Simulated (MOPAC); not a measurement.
**CH3AlF2O (charge +1): geometry relaxation (part 1 of 2)**

CH3AlF2O, charge +1, multiplicity 2, computed with MNDO, unrestricted (MOPAC 23.2.5).

The geometry was optimised with MNDO.

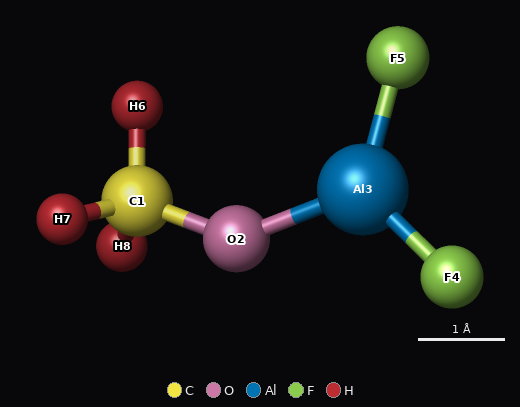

**Figure 1.** The structure as given in the input (ball-and-stick view, seen at a tilt; atoms are numbered from 1 in the order of the input). Sticks mark near contacts.

**Input (run.mop)**
```
GNORM=0.05 CYCLES=300 DISP CHARGE=1 MNDO AUX(PRECISION=6) THREADS=1


C     -0.251863 1     0.875038 1     0.877883 1
O     -0.416774 1    -0.303552 1     0.206593 1
Al     0.247589 1    -1.157203 1    -1.048383 1
F     -0.384865 1    -2.566704 1    -1.431297 1
F      1.495419 1    -0.614061 1    -1.880994 1
H      0.607180 1     1.485095 1     0.494410 1
H     -0.066447 1     0.680796 1     1.965701 1
H     -1.174814 1     1.504767 1     0.793229 1
```

Machine: 1 thread of Arm Neoverse N1, 16 GiB of memory available, shared host.

Launch command:
```bash
mopac run.mop
```

**Output**
```
MOPAC v23.2.5
MNDO CALCULATION RESULTS

 *  MNDO       - The MNDO Hamiltonian to be used
 *
 *
 *
 *                 CHARGE ON SYSTEM = +1
 *
 *
 *
 *  THREADS=1  - MULTI-THREADING NOT USED
 *  CYCLES=    - DO A MAXIMUM OF 300 STEPS
 *  GNORM      - EXIT WHEN GRADIENT NORM DROPS BELOW 0.050
 *  AUX        - OUTPUT AUXILIARY INFORMATION
 *  DISP       - PRINT DISPERSION AND HYDROGEN BOND ENERGIES
GNORM=0.05 CYCLES=300 DISP CHARGE=1 MNDO AUX(PRECISION=6) THREADS=1

   ATOM   CHEMICAL          X               Y               Z
  NUMBER   SYMBOL      (ANGSTROMS)     (ANGSTROMS)     (ANGSTROMS)

     1       C         -0.25186300  *   0.87503800  *   0.87788300  *
     2       O         -0.41677400  *  -0.30355200  *   0.20659300  *
     3      Al          0.24758900  *  -1.15720300  *  -1.04838300  *
     4       F         -0.38486500  *  -2.56670400  *  -1.43129700  *
     5       F          1.49541900  *  -0.61406100  *  -1.88099400  *
     6       H          0.60718000  *   1.48509500  *   0.49441000  *
     7       H         -0.06644700  *   0.68079600  *   1.96570100  *
     8       H         -1.17481400  *   1.50476700  *   0.79322900  *

          CARTESIAN COORDINATES

    NO.       ATOM           X           Y           Z

     1         C         -0.2519      0.8750      0.8779
     2         O         -0.4168     -0.3036      0.2066
     3        Al          0.2476     -1.1572     -1.0484
     4         F         -0.3849     -2.5667     -1.4313
     5         F          1.4954     -0.6141     -1.8810
     6         H          0.6072      1.4851      0.4944
     7         H         -0.0664      0.6808      1.9657
     8         H         -1.1748      1.5048      0.7932

           Empirical Formula: C H3 O Al F2  =     8 atoms

      MOLECULAR POINT GROUP   :   Cs

          UHF CALCULATION, NO. OF ALPHA ELECTRONS =   15
                           NO. OF BETA  ELECTRONS =   14

          Geometry optimization using EF

          DIAGONAL MATRIX USED AS START HESSIAN
```

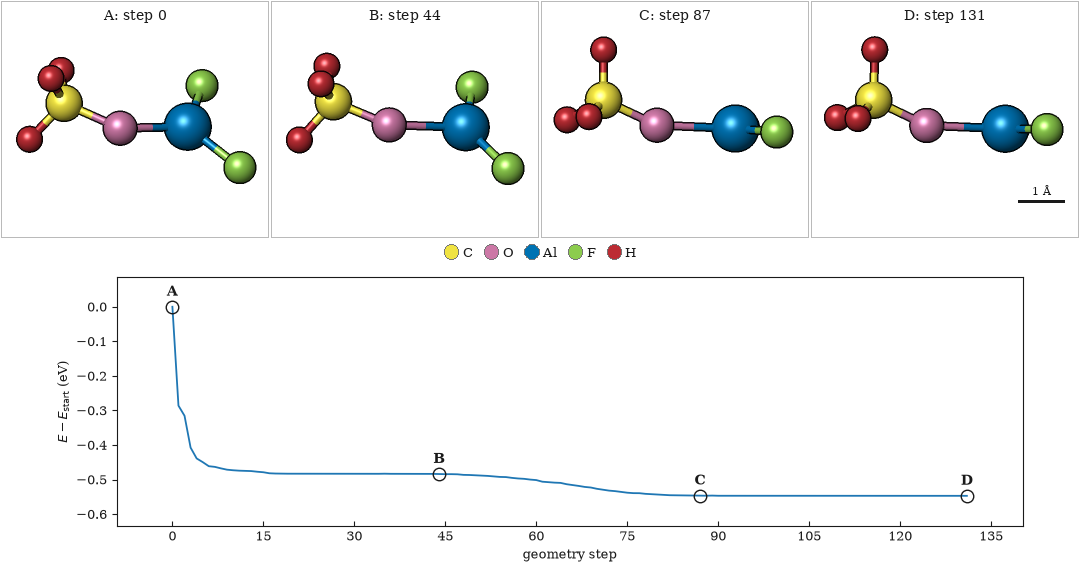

**Figure 2.** Frames of the relaxation (ball-and-stick view, seen at a tilt) above the curves, on which the letters mark them (steps are counted from 0).

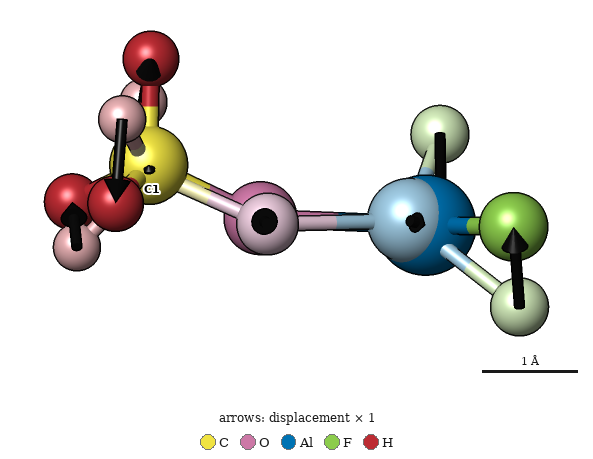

**Figure 3.** Start (faint) and end (solid) with the displacements as black arrows, at true length (ball-and-stick view, seen at a tilt). The two geometries are laid on each other by the best rigid fit. The atom that moves furthest after the best rigid fit is F5 (1.08 Å). By element the largest moves are F 1.08 Å, H 1.01 Å, O 0.43 Å, Al 0.25 Å, C 0.08 Å. Among the contacts that change: O2–Al3 1.657 → 1.801 Å, Al3–F5 1.595 → 1.566 Å, Al3–F4 1.592 → 1.566 Å, C1–O2 1.366 → 1.342 Å. Among the angles that change: F4–Al3–F5 119.1° → 137.5°, C1–O2–Al3 140.2° → 157.6°, O2–Al3–F5 122.2° → 111.3°. Over 131 geometry steps the energy falls by 0.547 eV. The largest force component goes from 4.1 to 0.0022 eV/Å. (Atoms are counted from 1 in the order of the input.)

```
 CYCLE:     1 TIME:   0.008 TIME LEFT:  2.00D  GRAD.:   174.388 HEAT: -21.88830
 CYCLE:     2 TIME:   0.008 TIME LEFT:  2.00D  GRAD.:    95.032 HEAT: -28.48526
 CYCLE:     3 TIME:   0.000 TIME LEFT:  2.00D  GRAD.:    92.061 HEAT: -29.16123
 CYCLE:     4 TIME:   0.008 TIME LEFT:  2.00D  GRAD.:    43.154 HEAT: -31.28615
 CYCLE:     5 TIME:   0.008 TIME LEFT:  2.00D  GRAD.:    35.034 HEAT: -32.00797
 CYCLE:     6 TIME:   0.000 TIME LEFT:  2.00D  GRAD.:    26.884 HEAT: -32.25370
 CYCLE:     7 TIME:   0.008 TIME LEFT:  2.00D  GRAD.:     9.449 HEAT: -32.52551
 CYCLE:     8 TIME:   0.000 TIME LEFT:  2.00D  GRAD.:    13.854 HEAT: -32.57040
 CYCLE:     9 TIME:   0.008 TIME LEFT:  2.00D  GRAD.:     7.672 HEAT: -32.66982
 CYCLE:    10 TIME:   0.000 TIME LEFT:  2.00D  GRAD.:     7.296 HEAT: -32.75741
[... 112 lines of further cycles ...]
 CYCLE:   123 TIME:   0.000 TIME LEFT:  2.00D  GRAD.:     0.199 HEAT: -34.50210
 CYCLE:   124 TIME:   0.008 TIME LEFT:  2.00D  GRAD.:     0.168 HEAT: -34.50217
 CYCLE:   125 TIME:   0.000 TIME LEFT:  2.00D  GRAD.:     0.450 HEAT: -34.50222
 CYCLE:   126 TIME:   0.008 TIME LEFT:  2.00D  GRAD.:     0.147 HEAT: -34.50234
 CYCLE:   127 TIME:   0.000 TIME LEFT:  2.00D  GRAD.:     0.609 HEAT: -34.50164
 CYCLE:   128 TIME:   0.008 TIME LEFT:  2.00D  GRAD.:     0.084 HEAT: -34.50232
 CYCLE:   129 TIME:   0.000 TIME LEFT:  2.00D  GRAD.:     0.105 HEAT: -34.50227
 CYCLE:   130 TIME:   0.008 TIME LEFT:  2.00D  GRAD.:     0.102 HEAT: -34.50227
 CYCLE:   131 TIME:   0.000 TIME LEFT:  2.00D  GRAD.:     1.186 HEAT: -34.50021
 CYCLE:   132 TIME:   0.000 TIME LEFT:  2.00D  GRAD.:     0.097 HEAT: -34.50229

 HEAT OF FORMATION IS ESSENTIALLY STATIONARY

 -------------------------------------------------------------------------------
 GNORM=0.05 CYCLES=300 DISP CHARGE=1 MNDO AUX(PRECISION=6) THREADS=1

     GEOMETRY OPTIMISED USING EIGENVECTOR FOLLOWING (EF).
     SCF FIELD WAS ACHIEVED

                              MNDO CALCULATION

          FINAL HEAT OF FORMATION =        -34.50227 KCAL/MOL =    -144.35750 KJ/MOL

          TOTAL ENERGY            =     -34482.26022 KCAL/MOL = ELECTRONIC ENERGY + CORE-CORE REPULSION
          ENERGY OF ATOMS         =      34447.75795 KCAL/MOL
                              SUM =        -34.50227 KCAL/MOL
          DISPERSION ENERGY       =          0.00000 KCAL/MOL
                              SUM =        -34.50227 KCAL/MOL = FINAL HEAT OF FORMATION

          TOTAL ENERGY            =      -1495.29233 EV
          ELECTRONIC ENERGY       =      -3456.69574 EV
          CORE-CORE REPULSION     =       1961.40342 EV
          COSMO AREA              =        118.15 SQUARE ANGSTROMS
          COSMO VOLUME            =        102.45 CUBIC ANGSTROMS

          GRADIENT NORM           =          0.09732          =       0.03441 PER ATOM
          IONIZATION POTENTIAL    =         18.299244 EV
          ALPHA SOMO LUMO (EV)    =        -18.684 -5.234
          BETA  SOMO LUMO (EV)    =        -18.299 -8.774
          NO. OF ALPHA ELECTRONS  =         15
          NO. OF BETA  ELECTRONS  =         14
          MOLECULAR WEIGHT        =         96.0124         POINT GROUP:  Cs

          MOLECULAR DIMENSIONS (Angstroms)

            Atom       Atom       Distance
            H     7    F     5     4.80176
            H     8    F     4     4.09196
            H     6    O     2     1.59928

          SCF CALCULATIONS        =        145

          WALL-CLOCK TIME         =      0.539 SECONDS
          COMPUTATION TIME        =      0.371 SECONDS

   ATOM   CHEMICAL          X               Y               Z
  NUMBER   SYMBOL      (ANGSTROMS)     (ANGSTROMS)     (ANGSTROMS)

     1       C         -0.32835067  *   0.75101914  *   1.06277839  *
     2       O         -0.28629528  *   0.01700329  *  -0.06006916  *
     3      Al          0.33695612  *  -1.20029655  *  -1.23140198  *
     4       F         -0.25641813  *  -2.62043496  *  -0.94380074  *
     5       F          1.32851141  *  -0.54943828  *  -2.25356609  *
     6       H          0.50930812  *   0.53731152  *   1.76764721  *
     7       H         -1.33709350  *   0.60409887  *   1.57014678  *
     8       H         -0.35751233  *   1.85588580  *   0.78769414  *

                             CARTESIAN COORDINATES

   1    C       -0.328350672     0.751019143     1.062778395
   2    O       -0.286295275     0.017003293    -0.060069165
   3   Al        0.336956121    -1.200296549    -1.231401979
   4    F       -0.256418130    -2.620434959    -0.943800739
   5    F        1.328511414    -0.549438277    -2.253566091
   6    H        0.509308124     0.537311522     1.767647206
   7    H       -1.337093499     0.604098869     1.570146784
   8    H       -0.357512331     1.855885800     0.787694142

           Empirical Formula: C H3 O Al F2  =     8 atoms

      MOLECULAR POINT GROUP   :   Cs

          ALPHA EIGENVALUES
 -50.17091 -48.67568 -47.34051 -34.29578 -25.09913 -23.69443 -23.14139 -20.93667
 -20.56424 -20.47020 -19.91344 -19.46504 -19.33422 -18.82026 -18.68429  -5.23358
  -4.05788  -2.56002  -2.05141  -1.99821  -1.11090  -0.47576   1.21025

           BETA EIGENVALUES
 -48.66623 -48.15482 -47.23990 -33.42330 -24.72666 -22.71904 -20.92736 -20.86701
 -20.55745 -20.31771 -19.86444 -19.47257 -19.33498 -18.29924  -8.77356  -4.97945
  -4.05261  -2.20010  -1.92434  -1.84908  -1.01360  -0.19099   1.28237

              NET ATOMIC CHARGES AND DIPOLE CONTRIBUTIONS

  ATOM NO.   TYPE          CHARGE      No. of ELECS.   s-Pop       p-Pop
    1          C           0.158209        3.8418     1.24055     2.60124
    2          O          -0.208556        6.2086     1.78263     4.42593
    3         Al           1.508145        1.4919     0.50589     0.98596
    4          F          -0.409910        7.4099     1.83188     5.57803
    5          F          -0.409860        7.4099     1.83187     5.57799
    6          H           0.061648        0.9384     0.93835
    7          H           0.149621        0.8504     0.85038
    8          H           0.150703        0.8493     0.84930
 DIPOLE           X         Y         Z       TOTAL
 POINT-CHG.    -1.689     4.053     4.367     6.193
 HYBRID        -0.052     0.162     0.193     0.257
 SUM           -1.741     4.215     4.560     6.449

          ATOMIC ORBITAL ELECTRON POPULATIONS

     Atom    s        px        py        pz
    1  C   1.24055   0.96638   0.86859   0.76627
    2  O   1.78263   1.70074   1.35725   1.36794
    3 Al   0.50589   0.29457   0.36925   0.32214
    4  F   1.83188   1.88748   1.77172   1.91883
    5  F   1.83187   1.83396   1.90630   1.83773
    6  H   0.93835
    7  H   0.85038
    8  H   0.84930

                    (SZ)    =    0.500000
                    (S**2)  =    0.757539

          ATOMIC ORBITAL SPIN POPULATIONS

    Atom   Total    s     px     py     pz
         Atomic
    1  C -0.0391 -0.009 -0.008 -0.009 -0.013
    2  O  0.7890  0.020  0.226  0.383  0.160
    3 Al -0.0163 -0.006 -0.002 -0.004 -0.005
    4  F  0.0009  0.000  0.000  0.001 -0.001
    5  F  0.0009  0.000  0.001 -0.000  0.000
    6  H -0.0009 -0.001
    7  H  0.1317  0.132
    8  H  0.1338  0.134

 *                    *
 * JOB ENDED NORMALLY *
 *                    *

 TOTAL JOB TIME:             0.55 SECONDS

 == MOPAC DONE ==
```

**Trajectory as extended XYZ (Å, eV, eV/Å), 26 of the 132 frames kept, from step=0 to step=131**
```
8
Properties=species:S:1:pos:R:3:forces:R:3 step=0 energy=-0.94917
C    -0.2519    0.8750    0.8779    0.7716  -0.5376  -1.0591
O    -0.4168   -0.3036    0.2066   -1.1506   3.0565   3.2600
Al    0.2476   -1.1572   -1.0484    1.9234  -3.1807  -4.1242
F    -0.3849   -2.5667   -1.4313    0.1280   0.8642   0.4884
F     1.4954   -0.6141   -1.8810   -0.7277   0.0618   0.7506
H     0.6072    1.4851    0.4944    0.0290  -0.0842  -0.0962
H    -0.0664    0.6808    1.9657   -0.3181  -0.2133   0.5681
H    -1.1748    1.5048    0.7932   -0.6556   0.0332   0.2124
8
Properties=species:S:1:pos:R:3:forces:R:3 step=5 energy=-1.39865
C    -0.2361    0.8916    0.8821    0.1476   0.4840  -0.0777
O    -0.4290   -0.2564    0.2235    0.0652  -0.2744  -0.2445
Al    0.2786   -1.2281   -1.1502   -0.4615  -0.4858   0.1609
F    -0.4219   -2.6036   -1.4008   -0.0777   0.0597   0.0865
F     1.5011   -0.5568   -1.8334    0.4366   0.3689  -0.1868
H     0.6177    1.4981    0.4954    0.0169   0.0600  -0.0231
H    -0.0881    0.6949    1.9871   -0.0819  -0.1306   0.2580
H    -1.1938    1.5110    0.8768   -0.0451  -0.0817   0.0266
8
Properties=species:S:1:pos:R:3:forces:R:3 step=10 energy=-1.42217
C    -0.2268    0.8982    0.8726   -0.0545  -0.1264   0.1297
O    -0.3958   -0.2452    0.1892    0.0502   0.0117  -0.0321
Al    0.2809   -1.2596   -1.1667   -0.0297  -0.0482   0.0190
F    -0.4565   -2.6230   -1.3801    0.0424   0.1186   0.0277
F     1.5006   -0.5060   -1.8014   -0.0089  -0.0564  -0.0475
H     0.6200    1.5248    0.5162    0.0708   0.0880  -0.0421
H    -0.1063    0.6563    1.9827   -0.0001  -0.0220  -0.0200
H    -1.2015    1.4827    0.8861   -0.0702   0.0347  -0.0347
8
Properties=species:S:1:pos:R:3:forces:R:3 step=16 energy=-1.43094
C    -0.2641    0.8941    0.9109    0.0475  -0.0350   0.0239
O    -0.3616   -0.2119    0.1563    0.0158   0.0192   0.0498
Al    0.3084   -1.2528   -1.1771   -0.1084  -0.0221   0.0281
F    -0.4763   -2.5969   -1.3325    0.0418   0.0527   0.0107
F     1.5236   -0.5545   -1.8740    0.0401   0.0043  -0.0295
H     0.5826    1.5628    0.6281   -0.0211   0.0297  -0.0164
H    -0.1773    0.5920    2.0093   -0.0285  -0.0227  -0.0369
H    -1.2565    1.4517    0.9090    0.0130  -0.0261  -0.0298
8
Properties=species:S:1:pos:R:3:forces:R:3 step=21 energy=-1.43220
C    -0.2699    0.8920    0.9178    0.0001   0.0019  -0.0049
O    -0.3494   -0.2073    0.1537    0.0042  -0.0015   0.0070
Al    0.3080   -1.2465   -1.1812    0.0020  -0.0029  -0.0014
F    -0.4782   -2.5898   -1.3212    0.0030  -0.0031  -0.0035
F     1.5297   -0.5675   -1.8884   -0.0077   0.0014  -0.0034
H     0.5706    1.5745    0.6501    0.0080  -0.0025   0.0054
H    -0.1990    0.5762    2.0130   -0.0023   0.0048   0.0026
H    -1.2682    1.4378    0.9040   -0.0074   0.0020  -0.0018
```
